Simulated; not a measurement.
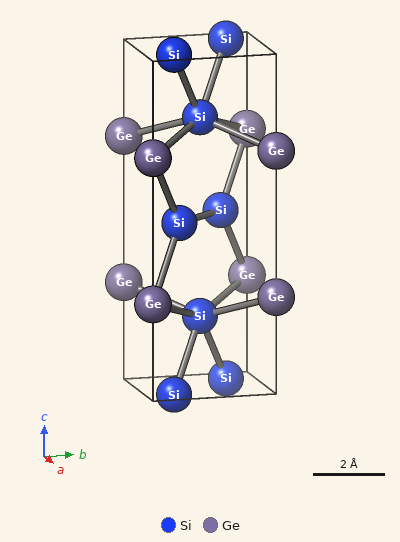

Fig. 1: The input geometry (ball-and-stick view of the cell of the calculation, seen slightly off an axis).

## Single-point calculation of GeSi3

The run: single-point calculation of GeSi3 (8 atoms in the cell). Method and program: DFT r2SCAN, scalar-relativistic, plane waves, PAW, no spin polarisation.

The structure was made by swapping elements on the sites of another compound; it need not be a known phase. It belongs to a series of runs on one base structure; here: the structure that the rattled Cu3Au (L1_2) type (Pm-3m, No. 221) fell into. Figures and captions count atoms from 1; the log counts them from 0 in places.

**Input**
```yaml
crystal:
  lattice:
    - [2.4613401375, -2.716503593, 0.0]
    - [2.4613401375, 2.716503593, 0.0]
    - [0.0, 0.0, 9.7342966582]
  atoms:
    - { symbol: Si, position: [0.2807374877, 0.7192625123, 0.5] }
    - { symbol: Si, position: [0.2243764402, 0.7756235598, 0.0] }
    - { symbol: Si, position: [0.7192625123, 0.2807374877, 0.5] }
    - { symbol: Si, position: [0.7756235598, 0.2243764402, 0.0] }
    - { symbol: Si, position: [0.5, 0.5, 0.7922326028] }
    - { symbol: Si, position: [0.5, 0.5, 0.2077673972] }
    - { symbol: Ge, position: [0.0, 0.0, 0.715214235] }
    - { symbol: Ge, position: [0.0, 0.0, 0.284785765] }
basis:
  ecutwfc: 500
kpoints:
  mp_grid: { grid: [6, 6, 2] }
hamiltonian:
  xc: r2scan
scf:
  occupations: { method: gaussian, width: 0.1 }
  lower_state_search: "off"
output:
  forces: true
  stress: true
  eigenvalues: true
```

Run on 1 thread of Intel Xeon (Granite Rapids), 192 GiB of memory available, shared host.

Launched with:
```bash
dft run input.yaml --threads 1 --pin off --max-ram 2560MiB --backend cpu --events-out ev --progress --plain --runs-dir out
```

**What the program printed**
```
Engine: dft, x86_64-unknown-linux-gnu
Pseudopotentials: kind: paw
Pseudopotential: Si, paw, valence charge 4, recommended cutoff 500 eV (meta_gga), Si.paw
Pseudopotential: Ge, paw, valence charge 14, recommended cutoff 500 eV (meta_gga), Ge.paw
Functional definition: r2SCAN
  parameter k0 = 0.174
  parameter k1 = 0.065
  parameter a1 = 4.9479
  exchange = r2scan_x(k0 = k0, k1 = k1, a1 = a1)
  correlation = r2scan_c
Crystal: 8 atoms, lattice volume = 130.172 Å³
Basis set: ecut = 500 eV, 3299 PW (Γ), exchange–correlation on 108×108×288 points (64 copies of the dense FFT grid, shifted against one another)
Bands: 34, of which v1, the nominal top of the filled ones, is band 26 counted from 1 (25 counted from 0)
Symmetry: 8 space group operations
Space group: Cmmm (ITA 65), of the structure as read, at distance tolerance 5.1e-5 Å
k-points: 26 of 72
Non-local potential: Si, projectors of the file, l = 0: 2, l = 1: 2, l = 2: 2
Non-local potential: Ge, projectors of the file, l = 0: 2, l = 1: 2, l = 2: 3, l = 3: 1
PAW form: soft (Blöchl's): semilocal exchange-correlation on the pseudo side does not see the compensation charge
PAW frozen core: Si, regenerated for the run's functional (the file was generated under x = pbe(κ = 0.804, μ = 0.2195149727645171), c = pbe(β = 0.06672455060314922))
PAW frozen core: Ge, regenerated for the run's functional (the file was generated under x = pbe(κ = 0.804, μ = 0.2195149727645171), c = pbe(β = 0.06672455060314922))
PAW one-centre angular grid: Si, 302 points (default); XC on 160 Gauss nodes
PAW one-centre angular grid: Ge, 590 points (default); XC on 160 Gauss nodes
Initial density: superposition of atomic densities (neutral atoms: chi_scale 0, normalization atom), corrected by the library's trained network
Initial wavefunctions: pseudopotential atomic-orbital guess
Functional: x = r2scan, c = r2scan; τ floored in thin density (d = 2e-4 eV/Å³)
SCF iter   1: F=-12436.544332 eV  HF=-12436.447462 eV  |F-HF|=9.69e-2  |Δ(HF+E_count)|=         —  Δρ=6.57e-3  dr2=5.79e-2  dr2_τ=2.78e-2  ethr=1.77e-3  ⟨swp⟩=7.2  Hψ=4316  notcnv=0  defer=3
preconditioner: auto → Kerker (q_TF=auto, 2.341 Å⁻¹)  [metal: Δε(μ)=0.092 eV  Ē_g=8.386 eV  σ=0.100 eV  W_gap=0.45  n_scr=28 (ndim 8)  ℏωp=18.4 eV  f_vac=0.000  D(μ)=2.98/eV (n_scr^D=18)]
SCF iter   2: F=-12436.591468 eV  HF=-12436.593581 eV  |F-HF|=2.11e-3  |Δ(HF+E_count)|=   1.46e-1  Δρ=3.56e-3  dr2=1.54e-2  dr2_τ=7.61e-5  ethr=1.11e-4  ⟨swp⟩=2.0  Hψ=2021  notcnv=0  defer=59
preconditioner: auto → Resta (q_TF=auto, 2.341 Å⁻¹)  ε∞=5.8  [insulator: Δε(μ)=0.128 eV  Ē_g=8.366 eV  σ=0.100 eV  W_gap=0.59  n_scr=28 (ndim 8)  ℏωp=18.4 eV  f_vac=0.000  D(μ)=2.75/eV (n_scr^D=18)  ε∞_Penn≈5.8]
SCF iter   3: F=-12436.594320 eV  HF=-12436.594960 eV  |F-HF|=6.40e-4  |Δ(HF+E_count)|=   1.38e-3  Δρ=1.87e-3  dr2=3.91e-3  dr2_τ=3.39e-5  ethr=2.96e-5  ⟨swp⟩=2.3  Hψ=1614  notcnv=0  defer=33
automatic band count: iteration 3 solves 33 bands in place of 34: the levels show a gap, and the empty bands left out lie too high to hold charge; the band table lists the bands solved (type scf.n_extra_bands for more)
SCF iter   4: F=-12436.595136 eV  HF=-12436.595406 eV  |F-HF|=2.70e-4  |Δ(HF+E_count)|=   4.46e-4  Δρ=2.76e-4  dr2=3.79e-4  dr2_τ=2.44e-6  ethr=7.51e-6  ⟨swp⟩=2.1  Hψ=1315  notcnv=0  defer=33
SCF iter   5: F=-12436.595367 eV  HF=-12436.595425 eV  |F-HF|=5.86e-5  |Δ(HF+E_count)|=   1.92e-5  Δρ=1.21e-4  dr2=8.77e-5  dr2_τ=3.84e-7  ethr=7.28e-7  ⟨swp⟩=2.0  Hψ=1070  notcnv=0  defer=33
SCF iter   6: F=-12436.595434 eV  HF=-12436.595438 eV  |F-HF|=3.93e-6  |Δ(HF+E_count)|=   1.29e-5  Δρ=6.09e-5  dr2=1.19e-5  dr2_τ=2.91e-8  ethr=1.69e-7  ⟨swp⟩=1.2  Hψ=834  notcnv=0  defer=33
SCF iter   7: F=-12436.595442 eV  HF=-12436.595441 eV  |F-HF|=3.86e-7  |Δ(HF+E_count)|=   3.26e-6  Δρ=2.36e-5  dr2=7.79e-7  dr2_τ=3.87e-9  ethr=2.29e-8  ⟨swp⟩=2.2  Hψ=1018  notcnv=0  defer=33
SCF iter   8: F=-12436.595442 eV  HF=-12436.595442 eV  |F-HF|=7.47e-9  |Δ(HF+E_count)|=   6.62e-7  Δρ=4.29e-6  dr2=2.75e-8  dr2_τ=1.88e-10  ethr=1.92e-10  ⟨swp⟩=7.0  Hψ=3773  notcnv=0
SCF 1 converged in 8 iterations: F = -12436.595442 eV  dr2 = 2.75e-8
  greatest PAW one-centre occupation: 0.998 electrons in one spin orbital (limit 2), on the Ge atom at site 7 (counted from 0), in its partial waves of l = 2
SCF converged after 8 iterations
Free energy (F): -12436.595442 eV
Harris-Foulkes:  -12436.595442 eV  (|F-HF|=7.47e-9)
Internal energy: -12436.581578 eV  (E = F + TS)
E sigma→0 (E₀):  -12436.588510 eV
Entropy (-TS):   -0.013865 eV (-1.733 meV/atom)
Fermi energy:    9.999134 eV
--- Per-component energies (eV) ---
  E_band       = -169.025709
  E_kinetic    = 466.150279
  E_local      = -5322.496621  (includes V_loc(G=0)·N_el)
  E_nonlocal   = 985.108616
  E_hartree    = 2390.003863
  E_xc         = -449.344314
  E_vxc        = -438.748588  (∫ρ·V_xc dr)
  E_paw        = -7180.515814  (= ΣΔE_a)
  E_vpaw       = -659.225205  (= ΣTr[D̂ρ^β])
  E_aug_tail   = 0.000056  (compensation charges beyond the density's cutoff)
  E_vtau       = 20.176940  (kinetic-family band-sum trace: ∫τ·v_τ [+ j·A + Jᵃ·Aᵃ] dr)
  E_ewald      = -3322.857514
  E_core_change = -2.630129  (= ΣΔE_core)
  E_smearing   = -0.013865  (= −TS)
  E_closure    = -0.000000  (closes the sum)
  Σ components = -12436.595442   (vs F -12436.595442, Δ=0.00e0)
--- Forces (eV/Å), atoms counted from 1 ---
  atom   1  Si     0.00000000    -0.04194590     0.00000000
  atom   2  Si     0.00000000     0.02100103     0.00000000
  atom   3  Si     0.00000000     0.04194590     0.00000000
  atom   4  Si     0.00000000    -0.02100103     0.00000000
  atom   5  Si     0.00000000     0.00000000    -0.07344828
  atom   6  Si     0.00000000     0.00000000     0.07344828
  atom   7  Ge     0.00000000     0.00000000     0.08297569
  atom   8  Ge     0.00000000     0.00000000    -0.08297569
  max |Σ_I F_I| component: 3.47e-18 eV/Å
--- Stress (GPa, compression-positive) ---
        0.289807       0.000000       0.000000
        0.000000       0.901502       0.000000
        0.000000       0.000000      -1.718789
  P = ⅓ Tr σ = -0.1758 GPa (-1.758 kbar)
--- Band table (eV; the first three rows and the last of 26) ---
  k-point 0: bands = ["-15.2899", "-15.2887", "-15.2873", "-15.2841", "-15.2604", "-15.2597", "-15.2584", "-15.2582", "-15.2505", "-15.2499", "-4.3017", "-2.8163", "-2.5717", "1.4065", "2.7610", "5.7650", "6.2881", "7.1033", "7.2791", "7.5501", "7.6782", "7.8376", "7.9223", "8.1636", "8.2642", "9.3770", "10.9865", "11.5939", "11.8067", "11.8459", "12.9650", "12.9894", "13.0449"]
  k-point 1: bands = ["-15.2898", "-15.2887", "-15.2872", "-15.2843", "-15.2604", "-15.2597", "-15.2584", "-15.2582", "-15.2505", "-15.2499", "-3.9208", "-3.8800", "-0.7703", "-0.6766", "4.9744", "5.4957", "6.5986", "6.6622", "6.7904", "7.0690", "7.3369", "7.4806", "7.8715", "7.9126", "9.6285", "9.6996", "9.7455", "9.8685", "12.4653", "12.5662", "13.5696", "14.0541", "14.4672"]
  k-point 2: bands = ["-15.2908", "-15.2894", "-15.2864", "-15.2833", "-15.2616", "-15.2608", "-15.2554", "-15.2553", "-15.2512", "-15.2505", "-3.9843", "-2.5018", "-2.2584", "1.6835", "2.9742", "3.4393", "4.8160", "5.4150", "6.4970", "7.5170", "7.6633", "8.2201", "8.6136", "9.2992", "9.4819", "10.1416", "10.5939", "11.1150", "11.5821", "12.8531", "13.2024", "13.5121", "13.6362"]
  k-point 25: bands = ["-15.2964", "-15.2946", "-15.2840", "-15.2830", "-15.2692", "-15.2665", "-15.2551", "-15.2542", "-15.2350", "-15.2349", "0.6834", "0.9438", "1.1482", "1.3107", "1.3131", "1.7887", "3.4281", "3.5537", "3.7270", "3.9065", "4.8853", "5.0381", "5.2064", "5.5306", "6.3777", "6.4354", "10.1258", "10.2974", "10.8363", "11.1309", "11.8860", "11.9025", "13.5152"]
```

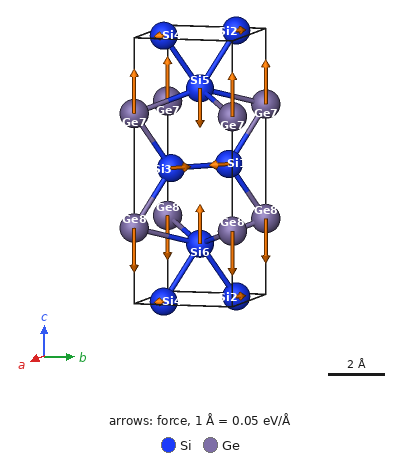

Fig. 2: Forces on the atoms as orange arrows (ball-and-stick view of the cell of the calculation, seen slightly off an axis; atoms are numbered from 1 in the order of the input). The largest act on Ge7, Ge8 (0.08 eV/Å); Si5, Si6 (0.07 eV/Å); Si1, Si3 (0.04 eV/Å). The geometry is not a stationary point of this energy.

**Key numbers**

| quantity | value |
| --- | --- |
| outcome | converged |
| space group (tolerance 0.01 Å) | Cmmm (65) |
| electrons treated | 52 |
| free energy | −12436.5954 eV |
| Fermi energy | 9.999 eV |
| gap on the k-point mesh | none (metallic) |
| pressure | −0.18 GPa |
| largest force (length of the vector) | 0.083 eV/Å |
| wall time | 9 s |
| peak memory | 0.68 GiB |
